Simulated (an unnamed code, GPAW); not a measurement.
**Si/Fe(100) in an electric field**

Aim: the dipole that a field along the normal induces in Si/Fe(100).

Main program and level: GPAW 26.7.0 and the unnamed code; unnamed-code plane waves; slab in vacuum with a dipole correction, relaxation; PAW set soft_1, in the first sound run; inputs show where later runs differ.

**1. Set-up**

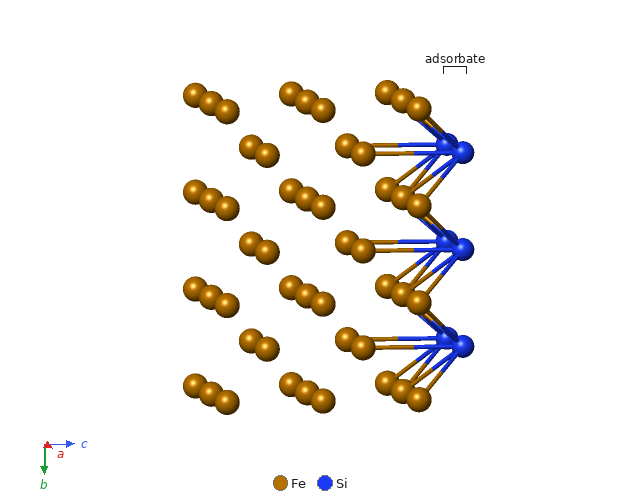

The cell as given, from the side, with the c axis across the page (iron orange, silicon blue). 2×3×1 cells are drawn. Some periodic images of atoms are drawn too.

The cell holds 6 atoms: 5 Fe and 1 Si. Its edges and angles: a = 2.870 Å, b = 2.870 Å, c = 21.287 Å, α = 90.0°, β = 90.0°, γ = 90.0°. Vacuum lies along c.

**2. Relaxing the atoms**

The atoms are relaxed first, since the surface dipole, and with it the work function, follows the positions of the outer layers. The lowest 3 atoms are held at bulk positions and keep their forces.

input.yaml

```yaml
crystal:
  lattice:
    - [2.87, 0.0, 0.0]
    - [0.0, 2.87, 0.0]
    - [0.0, 0.0, 21.2865129324]
  atoms:
    - { symbol: Fe, position: [0.0, 0.0, 0.328846722], spin: 2.5 }
    - { symbol: Fe, position: [0.5, 0.5, 0.3962603], spin: 2.5 }
    - { symbol: Fe, position: [0.0, 0.0, 0.463673878], spin: 2.5 }
    - { symbol: Fe, position: [0.5, 0.5, 0.531087456], spin: 2.5 }
    - { symbol: Fe, position: [0.0, 0.0, 0.598501034], spin: 2.5 }
    - { symbol: Si, position: [0.5, 0.5, 0.671153278] }
magnetization:
  spin_polarized: true
kpoints:
  mp_grid: { grid: [11, 11, 1] }
hamiltonian:
  xc: pbe
  pseudopotentials: { kind: paw, paw: { folder: soft_1 } }
scf:
  occupations: { method: fermi_dirac, width: 0.1 }
efield:
  axis: 3
  dipole_correction: true
  ramp_width: 0.05
relax:
  f_tol: 0.02
  max_steps: 60
  constraints: [{ sites: [0, 1, 2] }]
output:
  write_potential: true
  write_density: true
  volumetric_format: npy
```

Command:

```bash
$ dft run input.yaml --threads 4 --pin off --max-ram 8192MiB --backend cpu --events-out ev --progress --plain --runs-dir out
```

Numbers of over 12 decimals in the logs are rounded to 6 here.

The log of the run:

```text
Engine: dft, x86_64-unknown-linux-gnu
Pseudopotentials: kind: paw
Pseudopotential: Fe, paw, valence charge 16, recommended cutoff 420 eV (normal), soft_1/Fe.paw
Pseudopotential: Si, paw, valence charge 4, recommended cutoff 420 eV (normal), soft_1/Si.paw
Functional definition: PBE
  parameter kappa = 0.804
  parameter beta = 0.066725
  exchange = pbe_x(kappa = kappa, mu = beta*pi^2/3)
  correlation = pbe_c(beta = beta)
Crystal: 6 atoms, lattice volume = 175.335 Å³
Basis set: ecut = 420 eV, 3411 PW (Γ), exchange–correlation on 40×40×288 points (8 copies of the dense FFT grid, shifted against one another)
Bands: 58, of which v1, the nominal top of the filled ones, is band 42 counted from 1 (41 counted from 0)
Symmetry: 8 space group operations
k-points: 21 of 121
Non-local potential: Fe, projectors of the file, l = 0: 3, l = 1: 2, l = 2: 3, l = 3: 1
Non-local potential: Si, projectors of the file, l = 0: 2, l = 1: 2, l = 2: 1
PAW form: soft (Blöchl's): semilocal exchange-correlation on the pseudo side does not see the compensation charge
PAW one-centre angular grid: Fe, 590 points (default); XC on 64 Gauss nodes
PAW one-centre angular grid: Si, 110 points (default); XC on 64 Gauss nodes
Initial density: superposition of atomic densities (neutral atoms: chi_scale 0, normalization atom)
Starting moments: Σ|m| = 12.5 μB on 5 of 6 sites
Initial wavefunctions: pseudopotential atomic-orbital guess
Functional: x = pbe(κ = 0.804, μ = 0.219515), c = pbe(β = 0.066725)
SCF iter   1: F=—  HF=-23034.791157 eV  |F-HF|=—  |Δ(HF+E_count)|=         —  Δρ=3.96e-2 (↑1.63e-2 ↓3.96e-2)  dr2=1.83e1  dr2_m=7.30e-1  M=12.318 μB ∫|m|=12.530 μB  β_m=1.00  ethr=3.10e-3  p=0.000 e·Å  D=4.02e-8 V/Å  ΔV_dip=-0.00 eV  dr2_dipole=9.45e-1  V_vac-E_F(+/−)=7.13/7.13 eV  ⟨swp⟩=10.4  Hψ=12198  notcnv=0  defer=22
Mixer restart at iter 1: flushing history
efield: sawtooth ramp at fractional position 0.9750 (placed from the atoms, in the widest stretch of the axis that holds none; the zero of the levels goes with the place), width 0.0500; the density the first Hamiltonian is built on has a dipole p = 0.000 e·Å; the dipole correction subtracts the counter field D = 4.02e-8 V/Å, which shifts the + side's vacuum level by -0.00 eV against the − side's; the planar-averaged density in the ramp window peaks in size at 5.0e-7 e/Å³
preconditioner: auto → LDOS  [metal: Δε(μ)=0.002 eV  Ē_g=6.271 eV  σ=0.100 eV  W_gap=0.01  n_scr=44 (ndim 8)  ℏωp=18.6 eV  f_vac=0.501  D(μ)=6.46/eV (n_scr^D=52)]
spin=Collinear: LDOS preconditioning applied to the charge; magnetization (m = ρ↑ − ρ↓) channel mixes plain (no charge-response kernel on spin).
SCF iter   2: F=—  HF=-23033.398956 eV  |F-HF|=—  |Δ(HF+E_count)|=    1.39e0  Δρ=1.43e-2 (↑1.43e-2 ↓9.93e-3)  dr2=3.76e0  dr2_m=9.57e-2  M=12.488 μB ∫|m|=12.960 μB  β_m=0.36  ethr=3.10e-3  p=-0.022 e·Å  D=-2.25e-2 V/Å  ΔV_dip=0.48 eV  dr2_dipole=1.34e-1  V_vac-E_F(+/−)=6.20/5.72 eV  ⟨swp⟩=3.2  Hψ=4468  notcnv=0  defer=98
density mixer auto → msr1: a metal under ldos (density of states about μ 2.46 of a free-electron gas's, 44 screened modes)
SCF iter   3: F=—  HF=-23035.130955 eV  |F-HF|=—  |Δ(HF+E_count)|=    1.73e0  Δρ=6.40e-3 (↑6.40e-3 ↓4.18e-3)  dr2=2.59e-1  dr2_m=2.16e-2  M=12.423 μB ∫|m|=13.035 μB  β_m=0.42  ethr=3.10e-3  p=-0.035 e·Å  D=-3.62e-2 V/Å  ΔV_dip=0.77 eV  dr2_dipole=7.05e-4  V_vac-E_F(+/−)=5.43/4.66 eV  ⟨swp⟩=3.0  Hψ=3552  notcnv=0  defer=96
SCF iter   4: F=—  HF=-23036.083166 eV  |F-HF|=—  |Δ(HF+E_count)|=         —  Δρ=8.78e-3 (↑8.18e-3 ↓8.78e-3)  dr2=3.96e-1  dr2_m=1.02e-1  M=12.534 μB ∫|m|=13.195 μB  β_m=0.42  ethr=3.08e-4  p=-0.037 e·Å  D=-3.80e-2 V/Å  ΔV_dip=0.81 eV  dr2_dipole=2.29e-1  V_vac-E_F(+/−)=4.99/4.19 eV  ⟨swp⟩=3.0  Hψ=4233  notcnv=0  defer=97
SCF iter   5: F=—  HF=-23036.277356 eV  |F-HF|=—  |Δ(HF+E_count)|=   1.94e-1  Δρ=5.34e-3 (↑5.22e-3 ↓5.34e-3)  dr2=1.57e-1  dr2_m=3.92e-2  M=12.525 μB ∫|m|=13.179 μB  β_m=0.71  ethr=3.08e-4  p=-0.037 e·Å  D=-3.87e-2 V/Å  ΔV_dip=0.82 eV  dr2_dipole=9.66e-2  V_vac-E_F(+/−)=4.93/4.11 eV  ⟨swp⟩=2.0  Hψ=2995  notcnv=0  defer=100
SCF iter   6: F=—  HF=-23036.395851 eV  |F-HF|=—  |Δ(HF+E_count)|=   1.18e-1  Δρ=1.56e-3 (↑1.56e-3 ↓1.39e-3)  dr2=1.04e-2  dr2_m=2.10e-3  M=12.505 μB ∫|m|=13.155 μB  β_m=0.73  ethr=1.87e-4  p=-0.041 e·Å  D=-4.26e-2 V/Å  ΔV_dip=0.91 eV  dr2_dipole=4.09e-3  V_vac-E_F(+/−)=4.86/3.96 eV  ⟨swp⟩=2.1  Hψ=3864  notcnv=0  defer=102
SCF iter   7: F=—  HF=-23036.396776 eV  |F-HF|=—  |Δ(HF+E_count)|=   9.25e-4  Δρ=1.23e-3 (↑1.23e-3 ↓6.41e-4)  dr2=4.84e-3  dr2_m=4.55e-4  M=12.514 μB ∫|m|=13.174 μB  β_m=0.60  ethr=1.23e-5  p=-0.042 e·Å  D=-4.36e-2 V/Å  ΔV_dip=0.93 eV  dr2_dipole=4.76e-4  V_vac-E_F(+/−)=4.83/3.90 eV  ⟨swp⟩=2.7  Hψ=4911  notcnv=0  defer=101
SCF iter   8: F=—  HF=-23036.395663 eV  |F-HF|=—  |Δ(HF+E_count)|=   1.11e-3  Δρ=3.33e-4 (↑3.33e-4 ↓2.80e-4)  dr2=4.36e-4  dr2_m=1.01e-4  M=12.516 μB ∫|m|=13.180 μB  β_m=0.61  ethr=5.76e-6  p=-0.043 e·Å  D=-4.41e-2 V/Å  ΔV_dip=0.94 eV  dr2_dipole=9.17e-5  V_vac-E_F(+/−)=4.81/3.88 eV  ⟨swp⟩=2.2  Hψ=3564  notcnv=0  defer=100
SCF iter   9: F=—  HF=-23036.395655 eV  |F-HF|=—  |Δ(HF+E_count)|=   8.36e-6  Δρ=1.73e-4 (↑1.73e-4 ↓8.70e-5)  dr2=1.03e-4  dr2_m=1.69e-5  M=12.518 μB ∫|m|=13.183 μB  β_m=0.60  ethr=5.19e-7  p=-0.043 e·Å  D=-4.44e-2 V/Å  ΔV_dip=0.95 eV  dr2_dipole=3.10e-5  V_vac-E_F(+/−)=4.80/3.86 eV  ⟨swp⟩=2.1  Hψ=3265  notcnv=0  defer=100
SCF iter  10: F=—  HF=-23036.395675 eV  |F-HF|=—  |Δ(HF+E_count)|=   2.09e-5  Δρ=5.90e-5 (↑5.78e-5 ↓5.90e-5)  dr2=2.44e-5  dr2_m=2.21e-6  M=12.518 μB ∫|m|=13.184 μB  β_m=0.58  ethr=1.22e-7  p=-0.043 e·Å  D=-4.44e-2 V/Å  ΔV_dip=0.95 eV  dr2_dipole=1.04e-5  V_vac-E_F(+/−)=4.79/3.85 eV  ⟨swp⟩=2.4  Hψ=3932  notcnv=0  defer=100
SCF iter  11: F=—  HF=-23036.395683 eV  |F-HF|=—  |Δ(HF+E_count)|=   7.91e-6  Δρ=2.93e-5 (↑2.93e-5 ↓2.15e-5)  dr2=1.55e-6  dr2_m=8.92e-7  M=12.519 μB ∫|m|=13.185 μB  β_m=0.79  ethr=2.91e-8  p=-0.043 e·Å  D=-4.44e-2 V/Å  ΔV_dip=0.94 eV  dr2_dipole=9.12e-7  V_vac-E_F(+/−)=4.79/3.85 eV  ⟨swp⟩=2.1  Hψ=3265  notcnv=0  defer=100
SCF iter  12: F=-23036.395678 eV  HF=-23036.395685 eV  |F-HF|=6.64e-6  |Δ(HF+E_count)|=   1.62e-6  Δρ=2.11e-5 (↑1.76e-5 ↓2.11e-5)  dr2=4.78e-6  dr2_m=7.39e-8  M=12.520 μB ∫|m|=13.186 μB  ethr=1.85e-9  p=-0.043 e·Å  D=-4.43e-2 V/Å  ΔV_dip=0.94 eV  dr2_dipole=2.10e-6  V_vac-E_F(+/−)=4.79/3.85 eV  ⟨swp⟩=8.9  Hψ=18876  notcnv=0
SCF 1 converged in 12 iterations: F = -23036.395678 eV  dr2 = 4.78e-6
[...]
SCF iter   8: F=-23036.656216 eV  HF=-23036.656229 eV  |F-HF|=1.28e-5  |Δ(HF+E_count)|=   4.68e-6  Δρ=5.61e-5 (↑3.37e-5 ↓5.61e-5)  dr2=1.42e-5  dr2_m=1.11e-6  M=12.457 μB ∫|m|=13.080 μB  ethr=3.74e-8  p=-0.028 e·Å  D=-2.85e-2 V/Å  ΔV_dip=0.61 eV  dr2_dipole=9.54e-7  V_vac-E_F(+/−)=4.48/3.88 eV  ⟨swp⟩=10.4  Hψ=20257  notcnv=0
SCF 3 converged in 8 iterations: F = -23036.656216 eV  dr2 = 1.42e-5
relax step   3: F+E_penalty+E_count = -23036.65621586 eV  Δ(F+E_penalty+E_count) = -9.444e-2 eV  max|allowed force component| = 4.348e-1 eV/Å  Δτ_max = 0.1998 Å  (8 SCF iters, dr2 threshold 4.93e-5 eV, accepted)
[...]
relax step   4: F+E_penalty+E_count = -23036.66213110 eV  Δ(F+E_penalty+E_count) = -5.915e-3 eV  max|allowed force component| = 2.103e-1 eV/Å  Δτ_max = 0.0614 Å  (8 SCF iters, dr2 threshold 4.53e-5 eV, accepted)
[...]
relax step   5: F+E_penalty+E_count = -23036.66465610 eV  Δ(F+E_penalty+E_count) = -2.525e-3 eV  max|allowed force component| = 8.666e-3 eV/Å  Δτ_max = 0.0259 Å  (7 SCF iters, dr2 threshold 1.03e-5 eV, accepted)
iter 1 solved again at ethr=5.55e-10 eV; its pass at ethr=3.10e-3 eV (dr2=4.66e-7 eV) is discarded
SCF iter   1: F=—  HF=-23036.664657 eV  |F-HF|=—  |Δ(HF+E_count)|=         —  Δρ=1.74e-5 (↑1.69e-5 ↓1.74e-5)  dr2=4.66e-7  dr2_m=4.18e-7  M=12.443 μB ∫|m|=13.065 μB  β_m=1.00  ethr=5.55e-10  p=-0.028 e·Å  D=-2.92e-2 V/Å  ΔV_dip=0.62 eV  dr2_dipole=5.34e-8  V_vac-E_F(+/−)=4.49/3.87 eV  ⟨swp⟩=1.4  Hψ=6016  notcnv=0  defer=103
efield: sawtooth ramp at fractional position 0.9750 (handed on by an earlier solve), width 0.0500; the density the first Hamiltonian is built on has a dipole p = -0.028 e·Å; the dipole correction subtracts the counter field D = -2.92e-2 V/Å, which shifts the + side's vacuum level by +0.62 eV against the − side's; the planar-averaged density in the ramp window peaks in size at 3.5e-6 e/Å³
preconditioner: auto → LDOS  [metal: Δε(μ)=0.015 eV  Ē_g=6.068 eV  σ=0.100 eV  W_gap=0.04  n_scr=10 (ndim 8)  ℏωp=18.6 eV  f_vac=0.528  D(μ)=4.64/eV (n_scr^D=14)]
spin=Collinear: LDOS preconditioning applied to the charge; magnetization (m = ρ↑ − ρ↓) channel mixes plain (no charge-response kernel on spin).
SCF iter   2: F=—  HF=-23036.664657 eV  |F-HF|=—  |Δ(HF+E_count)|=   3.78e-8  Δρ=5.12e-6 (↑5.12e-6 ↓4.74e-6)  dr2=8.20e-8  dr2_m=2.23e-8  M=12.443 μB ∫|m|=13.065 μB  β_m=0.36  ethr=5.55e-10  p=-0.028 e·Å  D=-2.92e-2 V/Å  ΔV_dip=0.62 eV  dr2_dipole=3.60e-9  V_vac-E_F(+/−)=4.49/3.87 eV  ⟨swp⟩=2.2  Hψ=3714  notcnv=0  defer=103
density mixer auto → msr1: a metal under ldos (density of states about μ 2.25 of a free-electron gas's, 44 screened modes)
SCF iter   3: F=—  HF=-23036.664657 eV  |F-HF|=—  |Δ(HF+E_count)|=   5.94e-8  Δρ=2.43e-6 (↑2.43e-6 ↓2.19e-6)  dr2=1.55e-8  dr2_m=3.38e-9  M=12.443 μB ∫|m|=13.065 μB  β_m=0.64  ethr=9.77e-11  p=-0.028 e·Å  D=-2.92e-2 V/Å  ΔV_dip=0.62 eV  dr2_dipole=8.66e-10  V_vac-E_F(+/−)=4.49/3.87 eV  ⟨swp⟩=2.0  Hψ=3114  notcnv=0  defer=103
SCF iter   4: F=—  HF=-23036.664657 eV  |F-HF|=—  |Δ(HF+E_count)|=   8.15e-8  Δρ=4.57e-6 (↑3.33e-6 ↓4.57e-6)  dr2=1.12e-7  dr2_m=5.76e-9  M=12.443 μB ∫|m|=13.065 μB  β_m=0.60  ethr=1.84e-11  p=-0.028 e·Å  D=-2.92e-2 V/Å  ΔV_dip=0.62 eV  dr2_dipole=7.56e-11  V_vac-E_F(+/−)=4.49/3.87 eV  ⟨swp⟩=2.5  Hψ=4454  notcnv=0  defer=103
SCF iter   5: F=-23036.664657 eV  HF=-23036.664657 eV  |F-HF|=1.41e-8  |Δ(HF+E_count)|=   2.83e-9  Δρ=2.20e-6 (↑5.26e-7 ↓2.20e-6)  dr2=1.42e-8  dr2_m=2.64e-9  M=12.443 μB ∫|m|=13.065 μB  ethr=1.84e-11  p=-0.028 e·Å  D=-2.92e-2 V/Å  ΔV_dip=0.62 eV  dr2_dipole=8.19e-10  V_vac-E_F(+/−)=4.49/3.87 eV  ⟨swp⟩=7.6  Hψ=15402  notcnv=0
SCF 6 converged in 5 iterations: F = -23036.664657 eV  dr2 = 1.42e-8
relax step   6: F+E_penalty+E_count = -23036.66465696 eV  Δ(F+E_penalty+E_count) = -8.545e-7 eV  max|allowed force component| = 8.341e-3 eV/Å  Δτ_max = 0.0000 Å  (5 SCF iters, accepted)
NSCF: frozen V_eff on 21 k-points
the band table was solved once a step of the walk had ended and its energy, with any forces and stress, was formed, with the checks that follow a solve (12774 applications of the Hamiltonian). They found nothing against the state; the energy, forces and stress were not computed again (output.eigenvalues in the input reference)
WARN: The output density's exchange-correlation potential varies sharply where the density is thin. Do not read a vacuum level from v_tot or v_xc, or from such a field of the output density. On a cell that repeats whose density bears no net charge and no dipole along the vacuum's axis use v_es (v_loc + v_h of the components); under efield.dipole_correction with no amplitude use v_es + v_field, which holds any externa [...]
SCF converged after 5 iterations
Magnetization: 12.4429 μB (48.2214 up, 35.7786 down)
Absolute magnetization: 13.0679 μB (∫|ρ↑−ρ↓|, with the PAW one-centre terms)
Spin contamination: 0.2316 ħ² per cell (⟨S²⟩ above its minimum at these occupations)
Per-site moments (μB) at R_I (Å): [(2.986091, 1.025266), (2.436173, 1.025266), (2.504936, 1.023406), (2.490291, 1.021148), (1.775478, 0.971733), (0.096267, 0.971733)]
Free energy (F): -23036.664657 eV
Harris-Foulkes:  -23036.664657 eV  (|F-HF|=1.41e-8)
Internal energy: -23036.502433 eV  (E = F + TS)
E sigma→0 (E₀):  -23036.583545 eV
Entropy (-TS):   -0.162224 eV (-27.037 meV/atom)
Fermi energy:    4.480246 eV
Dipole field:    D = -0.029280 V/Å  (p = -0.028372 e·Å, saw-weighted, corrected)
Work function:   Φ+ = 4.4934 eV   Φ− = 3.8701 eV
Levels:          The Fermi level and band energies are counted from a zero that moves with the ramp; work functions are not
--- Per-component energies (eV) ---
  E_band       = -2193.928898
  E_kinetic    = 1689.428699
  E_local      = -125995.704099  (includes V_loc(G=0)·N_el)
  E_nonlocal   = 1476.638445
  E_hartree    = 61512.891229
  E_xc         = -606.586600
  E_vxc        = -754.138345  (∫ρ·V_xc dr)
  E_paw        = -7425.314328  (= ΣΔE_a)
  E_vpaw       = -1634.470480  (= ΣTr[D̂ρ^β])
  E_aug_tail   = -0.005194  (compensation charges beyond the density's cutoff)
  E_efield     = 0.000415  (sawtooth field / dipole correction)
  E_vefield    = -1.443203  (∫n·V_field dr)
  E_ewald      = 46312.148999
  E_smearing   = -0.162224  (= −TS)
  E_closure    = 0.000000  (closes the sum)
  Σ components = -23036.664657   (vs F -23036.664657, Δ=0.00e0)
--- Forces (eV/Å), atoms counted from 1 ---
  atom   1  Fe    -0.00000000     0.00000000     0.40335279
  atom   2  Fe     0.00000000     0.00000000    -0.22562935
  atom   3  Fe     0.00000000     0.00000000    -0.18470952
  atom   4  Fe    -0.00000000     0.00000000     0.00834123
  atom   5  Fe     0.00000000     0.00000000    -0.00379641
  atom   6  Si    -0.00000000     0.00000000     0.00245545
  max |Σ_I F_I| component: 1.42e-5 eV/Å
--- Band table (eV; the first three rows and the last of 42) ---
  k-point 0 ↑: bands = [... 38 lower, 2.4696, 2.9473, 3.0240, 3.0240, 3.0500, 3.2992, 3.6870, 3.8085, ... 12 higher]
  k-point 1 ↑: bands = [... 38 lower, 2.6866, 2.7480, 2.9385, 3.0168, 3.2625, 3.3393, 3.5106, 3.7432, ... 12 higher]
  k-point 2 ↑: bands = [... 38 lower, 2.7444, 2.8446, 2.9228, 2.9977, 3.2305, 3.4130, 3.4445, 3.4966, ... 12 higher]
  k-point 20 ↓: bands = [... 38 lower, 5.8093, 5.9578, 5.9784, 6.0149, 6.2607, 6.3224, 6.3396, 6.3947, ... 12 higher]
--- Relaxed structure (6 steps of the walk, 6 accepted, 0 SCFs on fresh bases) ---
  F+E_penalty+E_count = -23036.66465696 eV   max|allowed force component| = 8.341e-3 eV/Å
  atoms:
    - { symbol: Fe, position: [0.0, 0.0, 0.328846722] }
    - { symbol: Fe, position: [0.5, 0.5, 0.3962603] }
    - { symbol: Fe, position: [0.0, 0.0, 0.463673878] }
    - { symbol: Fe, position: [0.5, 0.5, 0.530720] }
    - { symbol: Fe, position: [0, 0.0, 0.597318] }
    - { symbol: Si, position: [0.5, 0.5, 0.653514] }
```

Run time: 54 s. Hardware: 4 threads of AMD EPYC 7B13 (Zen 3), shared host; peak memory 0.77 GiB.

Relaxation path:

```csv
step,energy less that of the first step (eV),largest force component (eV/Å)
1,0.0000,1.1777
2,-0.1661,0.8884
3,-0.2605,0.4348
4,-0.2665,0.2103
5,-0.2690,0.0087
6,-0.2690,0.0083
```

Forces are held to the 8 operations that the run works with; a distortion that breaks them can't arise in this run.

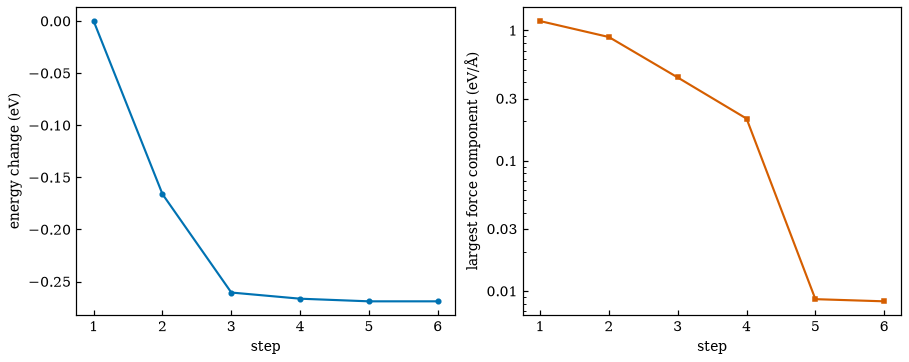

Energy and largest force along the relaxation.

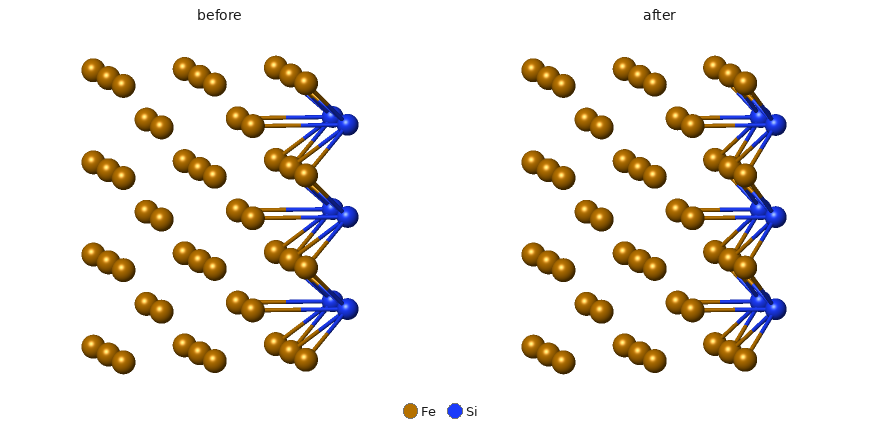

Before and after, at one scale.

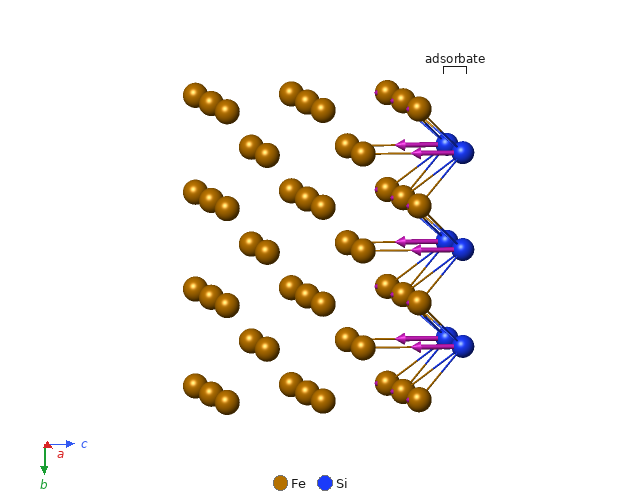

Displacements in the relaxation, exaggerated; the longest in the cell stands for 0.38 Å. 2×3×1 cells are drawn. Some periodic images of atoms are drawn too.

The atoms that moved most (Å):

```csv
atom,dx,dy,dz,length
Si6,0.000,0.000,-0.375,0.375
Fe5,0.000,0.000,-0.025,0.025
Fe4,0.000,0.000,-0.008,0.008
```

Final coordinates:

```cif
data_structure
_symmetry_space_group_name_H-M 'P 1'
_symmetry_Int_Tables_number 1
_cell_length_a 2.8700
_cell_length_b 2.8700
_cell_length_c 21.2865
_cell_angle_alpha 90.000
_cell_angle_beta 90.000
_cell_angle_gamma 90.000
_cell_volume 175.33
loop_
_atom_site_label
_atom_site_type_symbol
_atom_site_fract_x
_atom_site_fract_y
_atom_site_fract_z
_atom_site_occupancy
Fe1 Fe 0.00000 0.00000 0.32885 1
Fe2 Fe 0.50000 0.50000 0.39626 1
Fe3 Fe 0.00000 0.00000 0.46367 1
Fe4 Fe 0.50000 0.50000 0.53072 1
Fe5 Fe 0.00000 0.00000 0.59732 1
Si6 Si 0.50000 0.50000 0.65351 1
```

This step gave:

- free energy: -23036.6647 eV
- smearing term TS: 0.1622 eV
- magnetization: 12.44 μB
- absolute magnetization: 13.07 μB
- site moments: 2.986, 2.436, 2.505, 2.490, 1.775, 0.09627 μB
- symmetry operations: 8
- upper work function: 4.493 eV
- lower work function: 3.870 eV
- dipole along the normal: -0.02837 e·Å
- dipole field: -0.02928 V/Å
- vacuum level above: 8.974 eV
- vacuum level below: 8.350 eV

[end of part 1 of 3]

[Logs are printed without paths, hosts, clocks, repeated set-up lines and the standing remarks that a program may print on its own settings, such as how far it seeks lower states.]

[Hosts, paths, dates, database ids (printed as entryN), source tags and the programs' standing remarks are cut or masked in the printed files.]
